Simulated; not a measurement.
# The band structure of Ga₂Se₂ bilayer

Ga₂Se₂ bilayer; a = 3.771 Å in the plane. The plot shows bands calculated with the PBE functional (a plane-wave cutoff of 420 eV and 12 × 12 × 1 k-points). Zero is the top of the valence band.

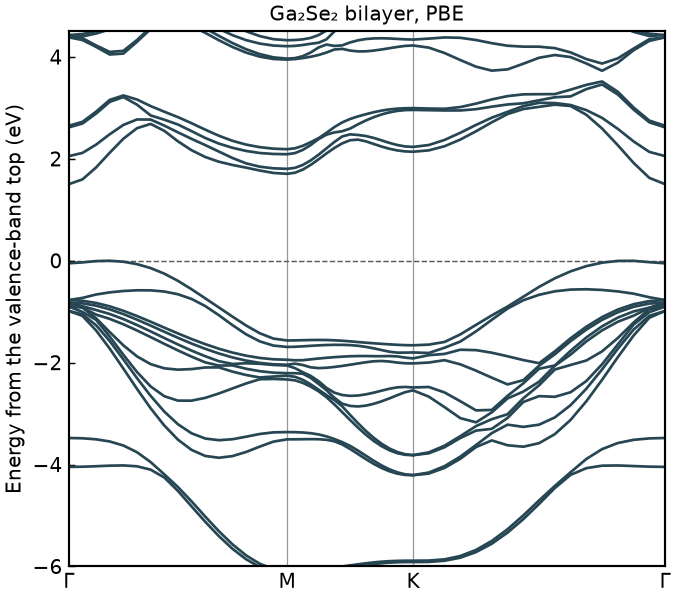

## Exercises

1. Where on the path is the highest filled state?
2. Where does the lowest empty state lie?
3. Is the gap on this path direct, and how large is it?

## Answers

1. Between Γ and M (about 19 % of the way from Γ). Another maximum, between Γ and K (about 13 % of the way from Γ), lies only 2 meV lower.
2. At Γ.
3. Indirect, 1.50 eV; the smallest vertical gap is 1.55 eV.

PBE as a rule gives too small a gap, so the measured one is probably larger. Spin–orbit coupling isn't included.

The run (SCF, bands and DOS, PBE-D3(BJ), GaSe, 8 atoms, k-mesh 12×12×1, cutoff 420 eV) took 57 s on 4 threads of Intel Xeon at 2.50GHz (Skylake/Cascade Lake), shared host.
